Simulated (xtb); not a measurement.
Frequency calculation, with input and output: CH7AlN2

System: CH7AlN2.
Method: GFN1-xTB (xtb 6.7.1).

The geometry was optimised with GFN1-xTB.

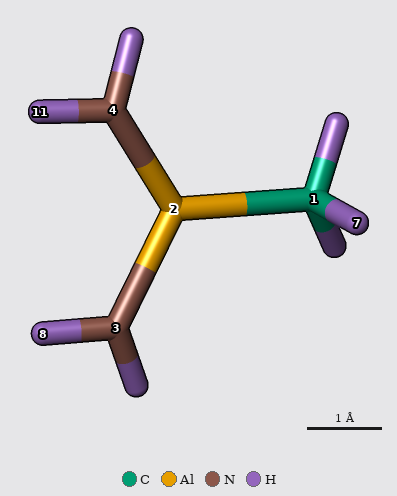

**Figure 1.** The input geometry (stick view, seen at a tilt; atoms are numbered from 1 in the order of the input). Sticks mark near contacts.

## The input (start.xyz)
```
11

C     -1.24472     1.24176    -0.19432
Al     0.22411    -0.05648     0.03726
N      0.44671    -0.93604     1.60886
N      0.98172    -0.87332    -1.39496
H     -1.17069     1.82067    -1.11978
H     -1.33922     1.95029     0.63415
H     -2.18150     0.67175    -0.24058
H      1.25691    -1.52141     1.77475
H      0.21848    -0.49648     2.49272
H      1.07397    -0.39514    -2.28338
H      1.79973    -1.46260    -1.29403
```

## File input.inp
```
$hess
   step=0.1
$end
```

Run on 1 thread of Intel Xeon @ 2.50GHz (Skylake/Cascade Lake), 189 GiB of memory available, shared host.

Command:
```bash
xtb start.xyz --hess -u 0 -I input.inp --gfn 1 > out.txt
```

## Log
```
* xtb version 6.7.1
   ID    Z sym.   atoms
    1    6 C      1
    2   13 Al     2
    3    7 N      3, 4
    4    1 H      5-11

           -------------------------------------------------
          |                Calculation Setup                |
           -------------------------------------------------

          program call               : xtb start.xyz --hess -u 0 -I input.inp --gfn 1
          coordinate file            : start.xyz
          omp threads                :                     1

           -------------------------------------------------
          |                 G F N 1 - x T B                 |
           -------------------------------------------------

      * Hamiltonian:
        H0-scaling (s, p, d)           1.850000    2.250000    2.000000
        zeta-weighting                 0.000000
      * Dispersion:
        s8                             2.400000
        a1                             0.630000
        a2                             5.000000
        s9                             0.000000
      * Repulsion:
        kExp                           1.500000
        rExp                           1.000000
      * Coulomb:
        alpha                          2.000000
        third order                    atomic
        anisotropic                    false
      * Halogen bond correction:
        rad-scale                      1.300000
        damping                        0.440000

          ...................................................
          :                      SETUP                      :
          :.................................................:
          :  # basis functions                  36          :
          :  # atomic orbitals                  35          :
          :  # shells                           23          :
          :  # electrons                        24          :
          :  # halogen bonds                     0          :
          :  max. iterations                   250          :
          :  Hamiltonian                  GFN1-xTB          :
          :  restarted?                      false          :
          :  GBSA solvation                  false          :
          :  PC potential                    false          :
          :  electronic temp.          300.0000000     K    :
          :  accuracy                    1.0000000          :
          :  -> integral cutoff          0.2500000E+02      :
          :  -> integral neglect         0.1000000E-07      :
          :  -> SCF convergence          0.1000000E-05 Eh   :
          :  -> wf. convergence          0.2000000E-04 e    :
          :  Broyden damping             0.4000000          :
          :  net charge                          0          :
          :  unpaired electrons                  0          :
          ...................................................

 iter      E             dE          RMSdq      gap      omega  full diag
   1    -13.7300692 -0.137301E+02  0.670E+00    3.92       0.0  T
   2    -13.7422250 -0.121559E-01  0.418E+00    4.42       1.0  T
   3    -13.7416212  0.603808E-03  0.452E-01    4.19       1.0  T
   4    -13.7430684 -0.144711E-02  0.108E-01    4.35       1.0  T
   5    -13.7430981 -0.297770E-04  0.253E-03    4.34      11.9  T
   6    -13.7430982 -0.729921E-07  0.175E-03    4.34      17.2  T
   7    -13.7430982 -0.183673E-08  0.687E-04    4.34      43.9  T
   8    -13.7430982 -0.424078E-08  0.447E-05    4.34     675.0  T
   9    -13.7430982 -0.383338E-11  0.670E-06    4.34    4499.4  T

   *** convergence criteria satisfied after 9 iterations ***

         #    Occupation            Energy/Eh            Energy/eV
      -------------------------------------------------------------
         1        2.0000           -0.7150693             -19.4580
       ...           ...                  ...                  ...
         6        2.0000           -0.5108592             -13.9012
         7        2.0000           -0.5014838             -13.6461
         8        2.0000           -0.5008367             -13.6285
         9        2.0000           -0.4439462             -12.0804
        10        2.0000           -0.4211310             -11.4596
        11        2.0000           -0.3900871             -10.6148
        12        2.0000           -0.3766435             -10.2490 (HOMO)
        13                         -0.2171634              -5.9093 (LUMO)
        14                         -0.1153292              -3.1383
        15                         -0.0999182              -2.7189
        16                         -0.0970943              -2.6421
        17                         -0.0919120              -2.5011
       ...                                ...                  ...
        35                          1.0664887              29.0206
      -------------------------------------------------------------
                  HL-Gap            0.1594800 Eh            4.3397 eV
             Fermi-level           -0.2969034 Eh           -8.0792 eV

 SCC (total)                   0 d,  0 h,  0 min,  0.018 sec
 SCC setup                      ...        0 min,  0.000 sec (  0.840%)
 Dispersion                     ...        0 min,  0.000 sec (  0.357%)
 classical contributions        ...        0 min,  0.000 sec (  0.144%)
 integral evaluation            ...        0 min,  0.006 sec ( 30.836%)
 iterations                     ...        0 min,  0.005 sec ( 27.275%)
 molecular gradient             ...        0 min,  0.007 sec ( 38.679%)
 printout                       ...        0 min,  0.000 sec (  1.722%)

         :::::::::::::::::::::::::::::::::::::::::::::::::::::
         ::                     SUMMARY                     ::
         :::::::::::::::::::::::::::::::::::::::::::::::::::::
         :: total energy             -13.601606743108 Eh    ::
         :: gradient norm              0.000028100374 Eh/a0 ::
         :: HOMO-LUMO gap              4.339672821490 eV    ::
         ::.................................................::
         :: SCC energy               -13.743098206072 Eh    ::
         :: -> electrostatic           0.050722091732 Eh    ::
         :: repulsion energy           0.144320979533 Eh    ::
         :: dispersion energy         -0.002829516569 Eh    ::
         :: halogen bond corr.         0.000000000000 Eh    ::
         :: add. restraining           0.000000000000 Eh    ::
         :: total charge              -0.000000000000 e     ::
         :::::::::::::::::::::::::::::::::::::::::::::::::::::

           -------------------------------------------------
          |                Numerical Hessian                |
           -------------------------------------------------
step length          :   0.10000
SCC accuracy         :   0.30000
Hessian scale factor :   1.00000
frozen atoms in %    :   0.00000    0
RMS gradient         :   0.00003
estimated CPU  time      0.02 min

writing file <hessian>.

 projected vibrational frequencies (cm⁻¹)
eigval :       -0.00    -0.00    -0.00     0.00     0.00     0.00
eigval :      -93.52   130.42   139.04   152.49   164.45   210.39
eigval :      336.23   351.45   488.89   515.30   561.93   583.23
eigval :      617.99   671.08   696.04  1220.26  1426.79  1436.34
eigval :     1508.99  1517.09  2951.59  2990.85  3007.24  3405.24
eigval :     3408.64  3461.04  3462.80
           -------------------------------------------------
          |                Property Printout                |
           -------------------------------------------------

    * Orbital Energies and Occupations

         #    Occupation            Energy/Eh            Energy/eV
      -------------------------------------------------------------
         1        2.0000           -0.7150692             -19.4580
         2        2.0000           -0.7096214             -19.3098
         3        2.0000           -0.6080365             -16.5455
         4        2.0000           -0.5188056             -14.1174
         5        2.0000           -0.5129433             -13.9579
         6        2.0000           -0.5108592             -13.9012
         7        2.0000           -0.5014837             -13.6461
         8        2.0000           -0.5008366             -13.6285
         9        2.0000           -0.4439461             -12.0804
        10        2.0000           -0.4211310             -11.4596
        11        2.0000           -0.3900870             -10.6148
        12        2.0000           -0.3766434             -10.2490 (HOMO)
        13                         -0.2171634              -5.9093 (LUMO)
        14                         -0.1153292              -3.1383
        15                         -0.0999182              -2.7189
        16                         -0.0970943              -2.6421
        17                         -0.0919120              -2.5011
        18                         -0.0879274              -2.3926
        19                         -0.0828057              -2.2533
        20                         -0.0213486              -0.5809
        21                          0.0001964               0.0053
        22                          0.0083246               0.2265
        23                          0.0954523               2.5974
       ...                                ...                  ...
        35                          1.0664887              29.0206
      -------------------------------------------------------------
                  HL-Gap            0.1594800 Eh            4.3397 eV
             Fermi-level           -0.2969034 Eh           -8.0792 eV

  Mulliken/CM5 charges         n(s)   n(p)   n(d)
     1C    -0.19983 -0.31125   1.022  3.178  0.000
     2Al    0.42612  0.44408   1.160  1.030  0.384
     3N    -0.57670 -0.99146   1.449  4.127  0.000
     4N    -0.57633 -0.99113   1.450  4.127  0.000
     5H     0.04125  0.09487   0.959  0.000  0.000
     6H     0.04054  0.09403   0.959  0.000  0.000
     7H     0.05041  0.10496   0.950  0.000  0.000
     8H     0.20087  0.39144   0.799  0.000  0.000
     9H     0.19633  0.38644   0.804  0.000  0.000
    10H     0.19635  0.38647   0.804  0.000  0.000
    11H     0.20098  0.39155   0.799  0.000  0.000

Wiberg/Mayer (AO) data.
largest (>0.10) Wiberg bond orders for each atom

 ---------------------------------------------------------------------------
     #   Z sym  total        # sym  WBO       # sym  WBO       # sym  WBO
 ---------------------------------------------------------------------------
     1   6 C    3.940 --     5 H    0.946     6 H    0.946     7 H    0.931
                             2 Al   0.917
     2  13 Al   3.362 --     4 N    1.085     3 N    1.084     1 C    0.917
     3   7 N    3.073 --     2 Al   1.084     9 H    0.917     8 H    0.915
     4   7 N    3.074 --     2 Al   1.085    10 H    0.917    11 H    0.915
     5   1 H    0.998 --     1 C    0.946
     6   1 H    0.999 --     1 C    0.946
     7   1 H    0.998 --     1 C    0.931
     8   1 H    0.960 --     3 N    0.915
     9   1 H    0.961 --     3 N    0.917
    10   1 H    0.961 --     4 N    0.917
    11   1 H    0.960 --     4 N    0.915
 ---------------------------------------------------------------------------

Topologies differ in total number of bonds
Writing topology from bond orders to xtbtopo.mol

 dipole moment from electron density (au)
     X       Y       Z
   0.7442   0.5840   0.1492  total (Debye):    2.434

           -------------------------------------------------
          |               Frequency Printout                |
           -------------------------------------------------
 projected vibrational frequencies (cm⁻¹)
eigval :       -0.00    -0.00    -0.00     0.00     0.00     0.00
eigval :      -93.52   130.42   139.04   152.49   164.45   210.39
eigval :      336.23   351.45   488.89   515.30   561.93   583.23
eigval :      617.99   671.08   696.04  1220.26  1426.79  1436.34
eigval :     1508.99  1517.09  2951.59  2990.85  3007.24  3405.24
eigval :     3408.64  3461.04  3462.80
 reduced masses (amu)
Molecule has no symmetry elements
It seems to be the C1 point group
   1: 12.74   2: 14.76   3: 14.64   4: 13.97   5: 13.20   6: 13.21   7:  1.52   8:  7.57
   9: 16.71  10:  5.24  11: 11.03  12:  4.04  13:  3.71  14:  3.74  15:  2.63  16: 10.22
  17:  4.44  18:  4.43  19:  4.05  20: 18.12  21: 18.80  22:  3.16  23:  1.66  24:  1.62
  25:  2.26  26:  2.15  27:  1.41  28:  1.85  29:  1.99  30:  1.58  31:  1.58  32:  2.07
  33:  2.07
 IR intensities (km·mol⁻¹)
   1:  1.12   2:  1.08   3:  1.02   4:  0.81   5:  1.26   6:  0.09   7:  0.42   8: 10.46
   9: 22.36  10:  3.75  11:  3.98  12: 86.34  13:112.50  14:436.86  15: 13.69  16:  9.45
  17:130.90  18:110.74  19: 80.02  20:347.45  21:312.74  22: 13.26  23:  2.20  24:  4.14
  25: 81.82  26: 39.57  27: 22.96  28: 29.34  29: 30.10  30:  0.60  31:  1.30  32:  9.20
  33:  9.26
 Raman intensities (Ä⁴*amu⁻¹)
   1:  0.00   2:  0.00   3:  0.00   4:  0.00   5:  0.00   6:  0.00   7:  0.00   8:  0.00
   9:  0.00  10:  0.00  11:  0.00  12:  0.00  13:  0.00  14:  0.00  15:  0.00  16:  0.00
  17:  0.00  18:  0.00  19:  0.00  20:  0.00  21:  0.00  22:  0.00  23:  0.00  24:  0.00
  25:  0.00  26:  0.00  27:  0.00  28:  0.00  29:  0.00  30:  0.00  31:  0.00  32:  0.00
  33:  0.00
 output can be read by thermo (or use thermo option).
 writing <g98.out> molden fake output.
 recommended (thermochemical) frequency scaling factor: 1.0
           -------------------------------------------------
          |             Thermodynamic Functions             |
           -------------------------------------------------

c1  symmetry found (for desy threshold:  0.10E+00) used in thermo

          ...................................................
          :                      SETUP                      :
          :.................................................:
          :  # frequencies                          26      :
          :  # imaginary freq.                       1      :
          :  linear?                             false      :
          :  only rotor calc.                    false      :
          :  symmetry                               c1      :
          :  rotational number                       1      :
          :  scaling factor                  1.0000000      :
          :  rotor cutoff                   50.0000000 cm⁻¹ :
          :  imag. cutoff                  -20.0000000 cm⁻¹ :
          :.................................................:

    mode    ω/cm⁻¹     T·S(HO)/kcal·mol⁻¹    T·S(FR)/kcal·mol⁻¹   T·S(vib)
   ------------------------------------------------------------------------
       1    130.42    -0.87649 ( 97.89%)    -0.77221 (  2.11%)    -0.87429
       2    139.04    -0.83989 ( 98.36%)    -0.75327 (  1.64%)    -0.83847
       3    152.49    -0.78739 ( 98.86%)    -0.72595 (  1.14%)    -0.78669
       4    164.45    -0.74476 ( 99.15%)    -0.70359 (  0.85%)    -0.74441
       5    210.39    -0.60830 ( 99.68%)    -0.63067 (  0.32%)    -0.60837
   ------------------------------------------------------------------------

   temp. (K)  partition function   enthalpy   heat capacity  entropy
                                   cal/mol     cal/K/mol   cal/K/mol   J/K/mol
 298.15  VIB   57.6                 3202.655     20.482     18.783
         ROT  0.950E+05              888.752      2.981     25.759
         INT  0.547E+07             4091.407     23.463     44.542
         TR   0.617E+27             1481.254      4.968     38.805
         TOT                        5572.6608    28.4315    83.3468   348.7232

       T/K    H(0)-H(T)+PV         H(T)/Eh          T*S/Eh         G(T)/Eh
   ------------------------------------------------------------------------
    298.15    0.888060E-02    0.895638E-01    0.396008E-01    0.499630E-01
   ------------------------------------------------------------------------

         :::::::::::::::::::::::::::::::::::::::::::::::::::::
         ::                  THERMODYNAMIC                  ::
         :::::::::::::::::::::::::::::::::::::::::::::::::::::
         :: total free energy         -13.551643758390 Eh   ::
         ::.................................................::
         :: total energy              -13.601606743109 Eh   ::
         :: zero point energy           0.080683156196 Eh   ::
         :: G(RRHO) w/o ZPVE           -0.030720171478 Eh   ::
         :: G(RRHO) contrib.            0.049962984718 Eh   ::
         :::::::::::::::::::::::::::::::::::::::::::::::::::::
imag cut-off (cm-1) :    5.00
 found            1  significant imaginary frequency
 writing imag mode distorted coords to xtbhess.xyz
 for further optimization.

           -------------------------------------------------
          | TOTAL ENERGY              -13.601606743109 Eh   |
          | TOTAL ENTHALPY            -13.512042986666 Eh   |
          | TOTAL FREE ENERGY         -13.551643758390 Eh   |
          | GRADIENT NORM               0.000028098351 Eh/α |
          | HOMO-LUMO GAP               4.339671889961 eV   |
           -------------------------------------------------

------------------------------------------------------------------------
------------------------------------------------------------------------
 total:
 *  cpu-time:     0 d,  0 h,  0 min,  1.157 sec
 * ratio c/w:     0.998 speedup
 SCF:
 *  cpu-time:     0 d,  0 h,  0 min,  0.018 sec
 * ratio c/w:     0.975 speedup
 analytical hessian:
 *  cpu-time:     0 d,  0 h,  0 min,  1.124 sec
 * ratio c/w:     0.999 speedup
```

## File vibspectrum
```
$vibrational spectrum
#  mode     symmetry     wave number   IR intensity    selection rules
#                         cm**(-1)      (km*mol⁻¹)        IR
     1                      -0.00         0.00000          -
     2                      -0.00         0.00000          -
     3                      -0.00         0.00000          -
     4                       0.00         0.00000          -
     5                       0.00         0.00000          -
     6                       0.00         0.00000          -
     7        a            -93.52         0.42064         YES
     8        a            130.42        10.45601         YES
     9        a            139.04        22.35749         YES
    10        a            152.49         3.74582         YES
    11        a            164.45         3.98159         YES
    12        a            210.39        86.34017         YES
    13        a            336.23       112.49993         YES
    14        a            351.45       436.86042         YES
    15        a            488.89        13.69348         YES
    16        a            515.30         9.44736         YES
    17        a            561.93       130.89747         YES
    18        a            583.23       110.73894         YES
    19        a            617.99        80.01930         YES
    20        a            671.08       347.44975         YES
    21        a            696.04       312.74376         YES
    22        a           1220.26        13.25610         YES
    23        a           1426.79         2.20364         YES
    24        a           1436.34         4.13545         YES
    25        a           1508.99        81.82049         YES
    26        a           1517.09        39.57084         YES
    27        a           2951.59        22.95663         YES
    28        a           2990.85        29.34165         YES
    29        a           3007.24        30.10173         YES
    30        a           3405.24         0.60192         YES
    31        a           3408.64         1.29755         YES
    32        a           3461.04         9.20274         YES
    33        a           3462.80         9.25571         YES
$end
```

## Standard error
```
normal termination of xtb
```

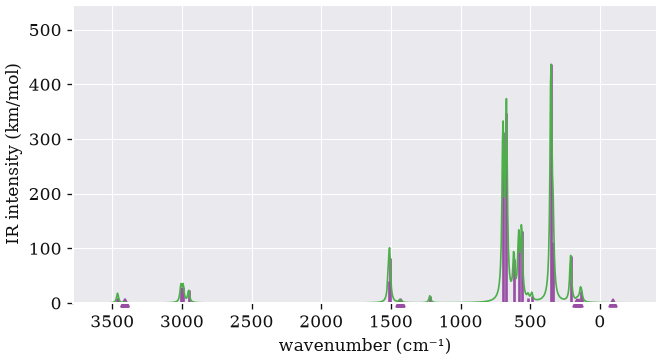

**Figure 2.** Harmonic infrared spectrum, unscaled: sticks (degenerate modes added up, dark ones marked on the axis) with a Lorentzian envelope of 16 cm⁻¹ full width, scaled to the tallest stick; imaginary modes are drawn at negative wavenumbers. 27 modes from 94i to 3463 cm⁻¹, 1 imaginary beyond 8i (94i cm⁻¹): not a clean minimum; so soft a mode can be a shallow saddle, an incomplete relaxation or noise of the force constants. The strongest line is at 351 cm⁻¹ (437 km/mol).

## Key numbers

- outcome: converged
- electrons treated: 24
- total energy: −13.601607 hartree
- dispersion energy: −0.002830 hartree
- basis functions: 36
- HOMO: −10.25 eV
- LUMO: −5.91 eV
- zero-point energy: 0.080683 hartree
- dipole moment: 2.43 D
- wavenumbers, lowest and highest: 94i and 3463 cm⁻¹
- wall time: 1.2 s
- peak memory: 0.072 GiB

Settings chosen away from the usual ones: method = gfn1-xtb; task = frequencies; x = {"hess_step": 0.1}; geo = {"prev": "A"}. These settings are looser than, or depart from, a standard set-up, so the numbers are not reference values for this system.
